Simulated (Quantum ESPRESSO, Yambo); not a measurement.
# Quasiparticle gap of MoS2 (2H monolayer) in Yambo, part 3 of 3

How does a plane-wave GW calculation on MoS2 (2H monolayer) run from the first input to the gap?

Quantum ESPRESSO 7.5 and Yambo 5.3.0; PBE and many-body steps on it, plane waves. Known limits of the many-body steps: not at the basis limit; no spin-orbit coupling.

So far. Step 3 (Bands along the symmetry lines): The gap is 1.657 eV, as in the run before at this level. Step 4 (Empty states on the mesh, 6×6×1 mesh, 163 bands): On this mesh the gap is 1.657 eV.

**6. Screening and self-energy, 6×6×1 mesh, 163 bands, screening to 176.9 eV**

G0W0 replaces the xc potential by the self-energy, built once from these orbitals. Only a window of levels is corrected, while the sums run over the empty bands that the input names.

This step: G0W0 on PBE, plane waves, norm-conserving pseudopotentials.

The input, gw1.in:

```
HF_and_locXC
gw0
dyson
ppa
em1d
rim_cut
rim_w
RandQpts= 3000000
RandGvec= 100 RL
CUTGeo= "slab z"
RandGvecW= 9 RL
EXXRLvcs= 72 Ry
VXCRLvcs= 288 Ry
Chimod= "HARTREE"
% BndsRnXp
 1 | 163 |
%
NGsBlkXp= 13 Ry
% LongDrXp
 1 | 1 | 0 |
%
% GbndRnge
 1 | 163 |
%
DysSolver= "n"
ExtendOut
PPAPntXp= 27.21138 eV
% QPkrange
 1 | 1 | 12 | 15 |
 7 | 7 | 12 | 15 |
%
```

Run with:

```sh
$ OMP_NUM_THREADS=1 mpirun -n 4 yambo -F gw1.in -J gw1 -C gw1 > gw1.log
```

The log of the run:

```text
 Yambo, version 5.3.0

 [02] CORE Variables Setup
 =========================

  [... cell, symmetries and grids as in the set-up ...]

  [02.05] Energies & Occupations
  ==============================

  [X] === General ===
  [X] Electronic Temperature                        :  0.000000  0.000000 [eV K]
  [X] Bosonic    Temperature                        :  0.000000  0.000000 [eV K]
  [X] Finite Temperature mode                       : no
  [X] El. density                                   :  0.18495E+24 [cm-3]
  [X] Fermi Level                                   :  0.265291 [eV]

  [X] === Gaps and Widths ===
  [X] Conduction Band Min                           :  1.657320 [eV]
  [X] Valence Band Max                              :  0.000000 [eV]
  [X] Filled Bands                                  :  13
  [X] Empty Bands                                   :   14  163
  [X] Direct Gap                                    :  1.675645 [eV]
  [X] Direct Gap localized at k                     :   7
  [X] Indirect Gap                                  :  1.657320 [eV]
  [X] Indirect Gap between kpts                     :   1   7
  [X] Last valence band width                       :  0.962500 [eV]
  [X] 1st conduction band width                     :  1.095041 [eV]

 [03] Transferred momenta grid and indexing
 ==========================================

 IBZ Q-points                                      :   7
 BZ  Q-points                                      :   36

 K/Q-points units:
 rlu = crystal or reduced units; cc = cartesian coordinates; iku = interal k-units

 Q [1]          [rlu]:  0.000000  0.000000  0.000000
 Q [2]          [rlu]:  0.72454E-18  0.16667       0.0000
 Q [3]          [rlu]:  0.14491E-17  0.33333       0.0000
 Q [4]          [rlu]: -0.21736E-17 -0.50000       0.0000
 Q [5]          [rlu]:  0.166667  0.166667  0.000000
 Q [6]          [rlu]:  0.166667  0.333333  0.000000
 Q [7]          [rlu]:  0.333333  0.333333  0.000000

 [04] Coloumb potential Random Integration (RIM)
 ===============================================

 Performing RIM of v_slab

  [04.01] RIM initialization
  ==========================

  * Diagonal components only detected *

  8 x (sBL volume)        :  0.058105 [a.u.]
  sBZ random points       :  3000000
  Points outside the sBZ  :  24000829
  RL volume               :  0.261470 [a.u.]
  Integrated volume       :  0.261461 [a.u.]

  [04.02] RIM integrals
  =====================

  Gamma point sphere radius             :  0.047170 [a.u.]
  Points outside the sphere             :  2398884
  [Int_sBZ(q=0) 1/q^2]*(Vol_sBZ)^(-1/3) =:  7.613553
                                 should be <:  7.795600

  Summary of Coulomb integrals for non-metallic bands |Q|[au] RIM/Bare

  Q [1] 0.100000E-4 0.976648 * Q [2] 0.200893 1.066528
  Q [5] 0.347956 1.040626 * Q [3] 0.401785 1.032674
  Q [6] 0.531512 1.019833 * Q [4] 0.602678 1.015592
  Q [7] 0.695913 1.011635
  Non-periodic chartesian directions : none
  Optical renormalization            :  30.23562 [au]
  Polarizability dimension           : length

 [05] Coloumb potential CutOffslab
 =================================

 Cut directionsZ
 Slab Cutoff:Z
 Symmetry test passed : yes

 [06] Dipoles
 ============

  [06.01] Setup: observables and procedures
  =========================================

  [WARNING] [x,Vnl] slows the Dipoles computation. To neglect it rename the ns.kb_pp file

 [07] Dynamic Dielectric Matrix (PPA)
 ====================================

 [WR./gw1//ndb.pp]---------------------------------------------------------------
  Brillouin Zone Q/K grids (IBZ/BZ)                :    7   36    7   36
  RL vectors                                       :  12105 [WF]
  Coulomb cutoff potential                         : slab z
  Electronic Temperature                           :  0.000000 [K]
  Bosonic    Temperature                           :  0.000000 [K]
  PPA    diel. fun.  energies                      : Perdew, Burke & Ernzerhof(X)+Perdew, Burke & Ernzerhof(C)
  wavefunctions                                    : Perdew, Burke & Ernzerhof(X)+Perdew, Burke & Ernzerhof(C)
  Global Gauge                                     : length
  X matrix size                                    :   767
  X band range                                     :    1  163
  X e/h energy range                               : -1.000000 -1.000000 [eV]
  X Time ordering                                  : R
  X Hxc Kernel                                     : HARTREE
  X Drude frequency                                :  0.000000  0.000000
  X poles                                          :  100.0000 [o/o]
  RL vectors in the sum                            :  12105
  [r,Vnl] included                                 : yes
  Field direction                                  :  0.707107E-5  0.707107E-5   0.00000
  BZ energy Double Grid                            : no
  BZ energy DbGd points                            : 0
  BZ Q point size factor                           : -1.000000
  X Optical Averaged directions                    : none

 [08] Local Exchange-Correlation + Non-Local Fock
 ================================================

 [VXC] Plane waves :   78259
 [EXS] Plane waves :   9759

 QP @ state[ 1 ] K range:  1  1
 QP @ state[ 1 ] b range:  12  15
 QP @ state[ 2 ] K range:   7   7
 QP @ state[ 2 ] b range:  12  15

 [xc] Functional : Perdew, Burke & Ernzerhof(X)+Perdew, Burke & Ernzerhof(C)
 [xc] LIBXC used to calculate xc functional
  PP Number of Atomic Species                      :  2
  NLCC RL compoments                               :   78259
  PP Number of Atomic Species                      :  2
  NLCC RL compoments                               :   78259

 [xc] E_xc :  -12.42143 [Ha]
      E_xc :  -24.84286 [Ry]

  Local XC kind (lXC) : Perdew, Burke & Ernzerhof(X)+Perdew, Burke & Ernzerhof(C)
  Non-Local XC kind (nlXC) : Hartree-Fock

  Corrections @ K [1] :  [eV]
 <12|nlXC|12> = -17.83049  0.82272E-17 <12|lXC|12> = -16.07672 -0.94408E-16
 <13|nlXC|13> = -16.33798 -0.93709E-17 <13|lXC|13> = -15.34936 -0.59005E-17
 <14|nlXC|14> = -11.15461 -0.30190E-17 <14|lXC|14> = -15.61705 -0.47204E-16
 <15|nlXC|15> = -11.15461  0.29489E-17 <15|lXC|15> = -15.61705 -0.37763E-15

  Corrections @ K [7] :  [eV]
 <12|nlXC|12> = -17.62196 -0.73797E-18 <12|lXC|12> = -14.49070 -0.11801E-16
 <13|nlXC|13> = -16.85911 -0.12457E-16 <13|lXC|13> = -16.36296  0.47204E-16
 <14|nlXC|14> = -13.44914  0.13425E-17 <14|lXC|14> = -17.57914 -0.75527E-15
 <15|nlXC|15> = -10.37566 -0.53219E-18 <15|lXC|15> = -15.33098  0.94408E-16

  [08.01] Hartree-Fock occupations report
  =======================================

  [Hartree-Fock] === General ===
  [Hartree-Fock] Electronic Temperature             :  0.000000  0.000000 [eV K]
  [Hartree-Fock] Bosonic    Temperature             :  0.000000  0.000000 [eV K]
  [Hartree-Fock] Finite Temperature mode            : no
  [Hartree-Fock] El. density                        :  0.18495E+24 [cm-3]
  [Hartree-Fock] Fermi Level                        :  0.265291 [eV]

  [Hartree-Fock] === Gaps and Widths ===
  [Hartree-Fock] Conduction Band Min                :  1.934128 [eV]
  [Hartree-Fock] Valence Band Max                   : -0.286827 [eV]
  [Hartree-Fock] Filled Bands                       :  13
  [Hartree-Fock] Empty Bands                        :   14  163
  [Hartree-Fock] Direct Gap                         :  2.581976 [eV]
  [Hartree-Fock] Direct Gap localized at k          :  2
  [Hartree-Fock] Indirect Gap                       :  2.220955 [eV]
  [Hartree-Fock] Indirect Gap between kpts          :   2   5
  [Hartree-Fock] Last valence band width            :  0.701788 [eV]
  [Hartree-Fock] 1st conduction band width          :  5.280670 [eV]

 [09] Dyson equation: Newton solver
 ==================================

  [09.01] RIM-W interpolation
  ===========================

  [WARNING] RIM-W works only for 2D semiconductors with slab cutoff
  Found compatible q grid: 2D
  q_min[ 1 ]:  0.16667      0.75423E-11   0.0000     [rlu]
   0.166667  0.083333  0.000000 [iku]
  q_min[ 2 ]:  0.72454E-18  0.16667       0.0000     [rlu]
   0.18126E-10  0.16667       0.0000     [iku]
  G-vectors :   9
  G-vectors loaded:   65
  Number of interpolated frequencies:  2

  Evaluating coefficients q = 0
  Evaluating coefficients q = 0

  [09.02] RIM-W integrals
  =======================

  8 x (sBL volume)        :  0.058105 [a.u.]
  sBZ random points       :  3000000
  Points outside the sBZ  :  24000829
  RL volume               :  0.261470 [a.u.]
  Integrated volume       :  0.261461 [a.u.]

  [09.03] RIM integrals
  =====================

  Comparison between head Wc = W - v averages: < Wc > [au] RIM-W/RIM

   < -Wc [Q = 1] > 0.420526E-1 0.602809E-4 * < -Wc [Q = 2] > 0.005294 0.005079
   < -Wc [Q = 3] > 0.915082E-3 0.896593E-3 * < -Wc [Q = 4] > 0.308796E-3 0.305483E-3
   < -Wc [Q = 5] > 0.001335 0.001301 * < -Wc [Q = 6] > 0.436249E-3 0.431176E-3
   < -Wc [Q = 7] > 0.208479E-3 0.207023E-3

  Comparison between head Wc = W - v averages: < Wc > [au] RIM-W/RIM

   < -Wc [G = 1,G`=0] > 0.420526E-1 0.602809E-4 * < -Wc [G = 2,G`=0] >-0.002932 0.000000
   < -Wc [G = 3,G`=0] >-0.002932 0.000000 * < -Wc [G = 4,G`=0] > 0.517030E-4  0.00000
   < -Wc [G = 5,G`=0] > 0.517030E-4  0.00000 * < -Wc [G = 6,G`=0] > 0.166868E-3  0.00000
   < -Wc [G = 7,G`=0] > 0.166868E-3  0.00000 * < -Wc [G = 8,G`=0] >-0.394189E-4  0.00000
   < -Wc [G = 9,G`=0] >-0.394189E-4  0.00000

 [10] G0W0 (W PPA)
 =================

 [  GW  ] Bands range     :    1  163
 [GW/PPA] G damping       :  0.100000 [eV]

 QP @ state[ 1 ] K range:  1  1
 QP @ state[ 1 ] b range:  12  15
 QP @ state[ 2 ] K range:   7   7
 QP @ state[ 2 ] b range:  12  15

  Sc/G bands                                       :    1  163
  Sc/G damping                                     :  0.100000 ev
  Sc bands terminator                              : no
  Sx RL components                                 :   9759

  QP @ state[ 1 ] K range                          :  1  1
  QP @ state[ 1 ] b range                          :  12  15
  QP @ state[ 2 ] K range                          :   7   7
  QP @ state[ 2 ] b range                          :  12  15
  GF energies kind                                 : Perdew, Burke & Ernzerhof(X)+Perdew, Burke & Ernzerhof(C)
  GF WF`s kind                                     : Perdew, Burke & Ernzerhof(X)+Perdew, Burke & Ernzerhof(C)
  Xs energies kind                                 : Perdew, Burke & Ernzerhof(X)+Perdew, Burke & Ernzerhof(C)
  Xs WF`s kind                                     : Perdew, Burke & Ernzerhof(X)+Perdew, Burke & Ernzerhof(C)

 [14] Game Over & Game summary
```

Numbers from this step:

```yaml
g0w0_gap_on_the_points_computed: 2.578 eV
starting_gap_on_the_mesh: 1.657 eV
k_of_the_valence_top: 0.3333, 0.3333, 0
k_of_the_conduction_bottom: 0.3333, 0.3333, 0
least_direct_g0w0_gap_on_the_computed_points: 2.578 eV
z_at_the_valence_top: 0.7356
z_at_the_conduction_bottom: 0.7307
```

The gap on the mesh goes from 1.66 eV to 2.58 eV, a correction of +0.92 eV.

Limits: finite bands, cutoff and mesh; no spin-orbit coupling. v1 is the top filled band, c1 the lowest empty one. The levels before and after the correction (eV, zero at the valence-band top of each column):

|  | conduction bottom | valence top |
| --- | --- | --- |
| Kohn-Sham | 1.66 | 0.00 |
| G0W0 | 2.58 | 0.00 |

```csv
,level,energy (eV)
Kohn-Sham,(0.333 0.333 0) v2,-2.145
Kohn-Sham,(0.333 0.333 0) v1,-0.018
Kohn-Sham,(0.333 0.333 0) c1,1.657
Kohn-Sham,(0.333 0.333 0) c2,3.058
G0W0,(0.333 0.333 0) v2,-2.629
G0W0,(0.333 0.333 0) v1,0.000
G0W0,(0.333 0.333 0) c1,2.578
G0W0,(0.333 0.333 0) c2,3.921
```

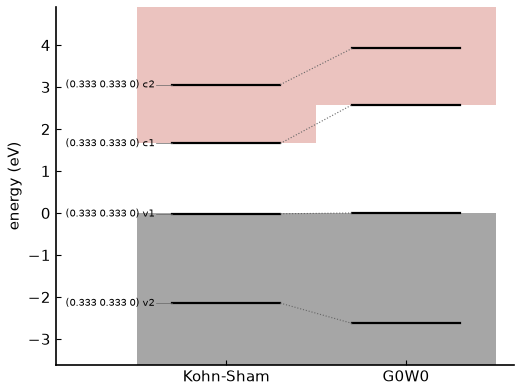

Levels before and after the correction. Shaded: valence and conduction bands.

**7. Where the time went**

Times are wall times on the hardware named with each run, good to a factor of about two.

```csv
step,time,memory (GiB)
ground state,21 s,0.43
bands along the symmetry lines,9.7 s,0.35
empty states on the mesh,37 s,0.8
```

**8. Outcome**

| Item | Value |
| --- | --- |
| PBE gap | 1.66 eV, indirect (only 18 meV under the direct gap) |
| G0W0 gap on the mesh | 2.58 eV |
| GW settings | 6×6×1 mesh, 163 bands, screening to 176.9 eV, Godby-Needs plasmon pole |
| known limits | not at the basis limit; no spin-orbit coupling |

G0W0 moves the gap on the mesh from 1.66 eV to 2.58 eV (+0.92 eV), with Z of 0.74 and 0.73 at the edges. Only 2 of the mesh's irreducible points were corrected, so a valley elsewhere could overtake. The dearest step here is «screening and self-energy». Against experiment, by G0W0@PBE: the gap of 2.58 eV lies −0.17 eV from the measured 2.75 eV (electronic, 77 K, 2017); the gap of 2.58 eV lies −0.12 eV from the measured 2.7 ± 0.01 eV (electronic, 80 K, on SiO2/Si, 2017); the direct gap of 2.58 eV lies +0.73 eV from the measured 1.85 eV (exciton, 300 K, on SiO2/Si, 2019); the direct gap of 2.58 eV lies +0.65 eV from the measured 1.933 eV (exciton, encapsulated, 2019); the gap of 2.58 eV lies +0.25 eV from the measured 2.33 eV (electronic, 300 K, on hBN, 2019). An exciton line or allowed optical edge lies below the quasiparticle gap by the binding energy; a forbidden edge can push the onset above it. The computed sheet is free-standing; a substrate or cover screens it further and lowers both gap and binding, while the exciton line moves little. The calculation has static nuclei and no excitons; a measured gap holds zero-point and thermal motion, which mostly lowers it. Bands and cutoff are finite, so the gap is not at the basis limit. The miss can reach some tenths of an eV and take either sign; the mesh is an error of its own. In the G0W0 run levels were corrected at 2 k points alone, so a gap called «on the mesh» is the least over those, and an edge elsewhere would be missed. The many-body steps are scalar-relativistic: spin-orbit coupling is not in them.

[Paths, hosts, dates, memory and timing lines, banners, echoed tables and standing remarks are left out of the program output.]

[Logs are printed without paths, hosts, clocks, repeated set-up lines and the standing remarks that a program may print on its own settings, such as how far it seeks lower states.]

[Runs of the session that timed out or met a known fault of the program may be left out.]

[Hosts, paths, dates, database ids (printed as entryN), source tags and the programs' standing remarks are cut or masked in the printed files.]
